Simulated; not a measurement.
# CmBi: the cost of one run

Method: DFT r²SCAN + D3(BJ)-ATM with U = 2 eV on Cm 5f, scalar-relativistic, plane waves, PAW.

2 further runs of the same task are left out: 1 that didn't finish, 1 set aside as unsound or not needed.

**1. Starting point**

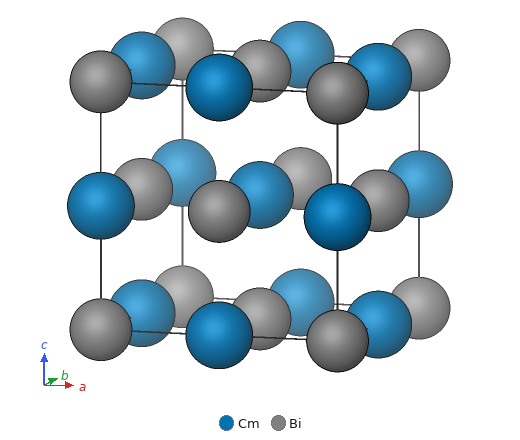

Start, viewed slightly off an axis; curium blue, bismuth grey. Atoms on the faces are drawn again on the opposite ones. The cell drawn here is the conventional one.

Structure file:

```cif
data_structure
_symmetry_space_group_name_H-M 'Fm-3m'
_symmetry_Int_Tables_number 225
_cell_length_a 6.3280
_cell_length_b 6.3280
_cell_length_c 6.3280
_cell_angle_alpha 90.000
_cell_angle_beta 90.000
_cell_angle_gamma 90.000
_cell_volume 253.40
loop_
_atom_site_label
_atom_site_type_symbol
_atom_site_symmetry_multiplicity
_atom_site_Wyckoff_symbol
_atom_site_fract_x
_atom_site_fract_y
_atom_site_fract_z
_atom_site_occupancy
Cm1 Cm 4 b 0.50000 0.00000 0.00000 1
Bi1 Bi 4 a 0.00000 0.00000 0.00000 1
```

At PBE+U (U_eff = 4 eV on Cm 5f), an earlier run found 4.15 GPa for this cell of 31.675 Å³/atom (8×8×8 mesh), a metal on this mesh, moments in the atoms' spheres Cm 6.92; Bi -0.10 μB. The cell is compressed at this level.

**2. At the given cell**

input.yaml

```yaml
crystal:
  lattice:
    - [0.0, 3.1640008343, 3.1640008343]
    - [3.1640008343, 0.0, 3.1640008343]
    - [3.1640008343, 3.1640008343, 0.0]
  atoms:
    - { symbol: Cm, position: [0.5, 0.5, 0.5], spin: 7.61 }
    - { symbol: Bi, position: [0.0, 0.0, 0.0] }
basis:
  ecutwfc: 500
  ecutrho_ratio: 4
kpoints:
  mp_grid: { grid: [8, 8, 8] }
hamiltonian:
  xc: r2scan
  dispersion: d3bjatm
  hubbard: { sites: [{ species: Cm, l: f, u_eff: 2.0 }] }
scf:
  occupations: { method: gaussian, width: 0.05 }
  lower_state_search: "off"
output:
  forces: true
  stress: true
  eigenvalues: true
  populations: true
  hubbard: { sites: [{ species: Cm, l: f }] }
magnetization:
  spin_polarized: true
checkpoint:
  read: start.run
  write: ck
  compress: false
  write_wavefunctions: false
  write_every: 100000
```

start.run holds the state of a PBE+U run on this cell.

Run with:

```
$ dft run input.yaml --threads 4 --pin off --max-ram 6144MiB --backend cpu --events-out ev --progress --plain --runs-dir out
```

Q: Estimate wall time and peak memory on 4 threads of Arm Neoverse V2, shared host.

About 5.6 s, with a peak of 0.7 GiB.
